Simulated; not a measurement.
# Br2H4N2Ti (SMILES [NH2][Ti]([NH2])([Br])[Br]): what the fields show

```xyz
9

Br   -0.0068   -2.3580   -1.3920
Br    2.5404    0.6170   -0.8245
N    -0.8824    0.9238   -0.8693
N     0.1975   -0.4458    1.4687
Ti    0.4034   -0.2773   -0.3427
H    -1.5631    1.3949   -0.2810
H    -0.9895    1.2005   -1.8443
H     0.7359    0.0808    2.1541
H    -0.3468   -1.1823    1.9139
```

Geometry: PBE0-D4/def2-SVP.

The calculation used isolated molecule in a Gaussian basis; Kohn-Sham density functional theory, functional PBE0.

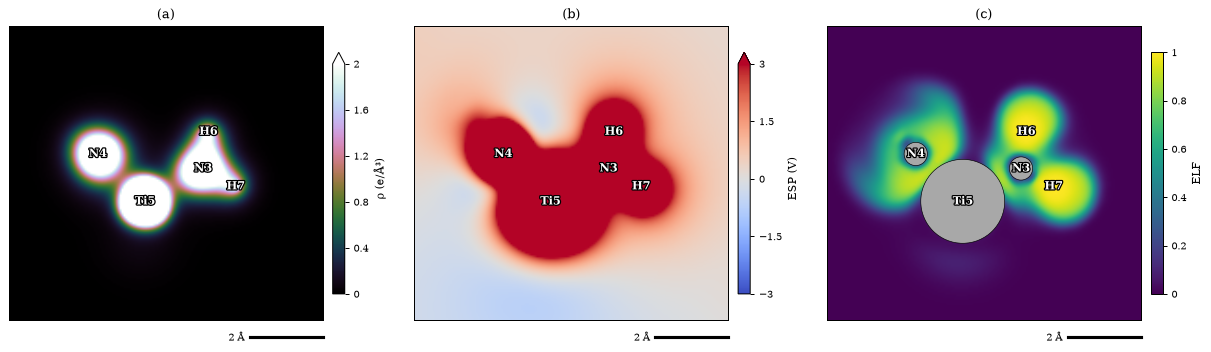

Figure 1. (a) total electron density; (b) molecular electrostatic potential; (c) ELF on the plane of atoms Ti5, N3 and H7. Grey discs cover the atomic cores in the ELF map.

Question: What does the map show?

Answer: Atoms in the plane: N, Ti and H. Ti–N (1.83 Å): ρ is about 1.1 e/Å³ halfway; the ELF peaks at about 0.90 in the valence shell of N, 0.6 Å from its nucleus, and drops to about 0.30 between the two atoms. N–H (1.02 Å): ρ at the midpoint is about 2.8 e/Å³; the ELF climbs to about 1 towards the hydrogen, as it does in any bond to H; a covalent bond by its length. In this plane, outside the dense part of the molecule, the potential is most negative (−0.7 V) near Br1, which lies off the plane.

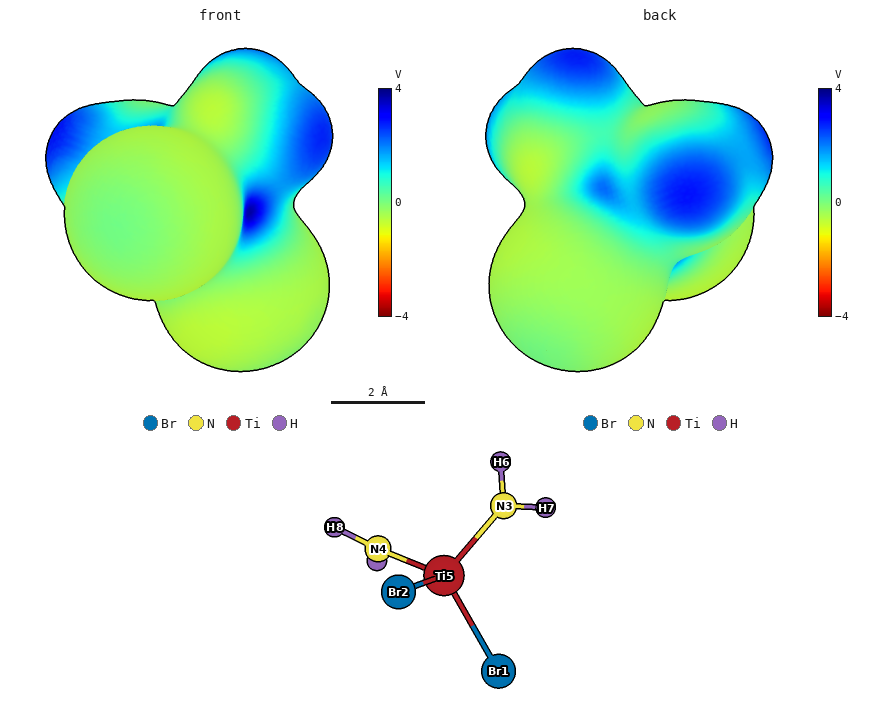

Figure 2. The molecular electrostatic potential painted on the density surface at 0.004 e/bohr³, seen from the front and from behind; the colour scale runs from red (negative) to blue (positive). The bare structure is drawn below in the same view.

Question: Which sites attract a positive test charge, and which a negative one?

Answer: A positive charge is drawn to the negative regions and a negative charge to the positive ones. The most negative region (about −0.6 V, or −14 kcal/mol for a unit charge) lies over Br1, Br2 and N3, the most positive (about +2.9 V, or +67 kcal/mol for a unit charge) over Ti5, H8 and H9.

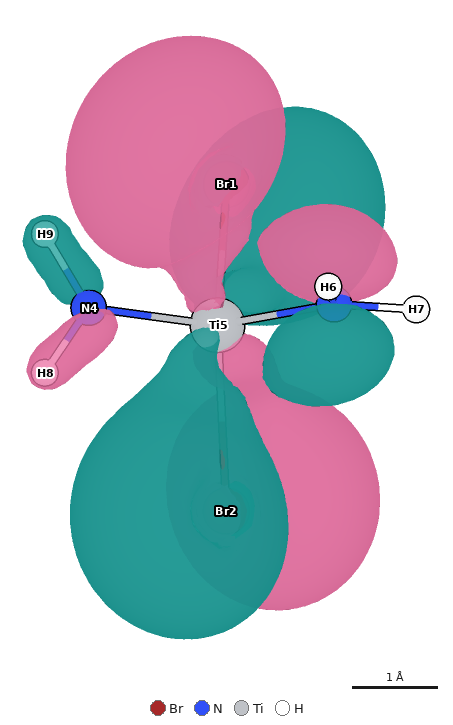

Figure 3. The HOMO−1 at ±0.06 Å⁻³ᐟ² (teal and pink are the two phases), seen from one side.

Question: Where does this orbital lie, and at what energy?

Answer: It lies mainly on Br1 (about 45 %), Br2 (about 45 %) and Ti5 (about 10 %); largely a combination of lone pairs on Br1 and Br2. Its energy is −8.33 eV.

Timing: the run behind this (9 atoms in its input) took 6.3 s of wall time on 2 threads of Intel Xeon Gold 6455B (Sapphire Rapids). The command was `dft run input.yaml --threads 2 --pin off --max-ram 6090MiB --events-out events.jsonl --progress --plain --runs-dir runs`. The host was shared with other jobs. The program was a development build.
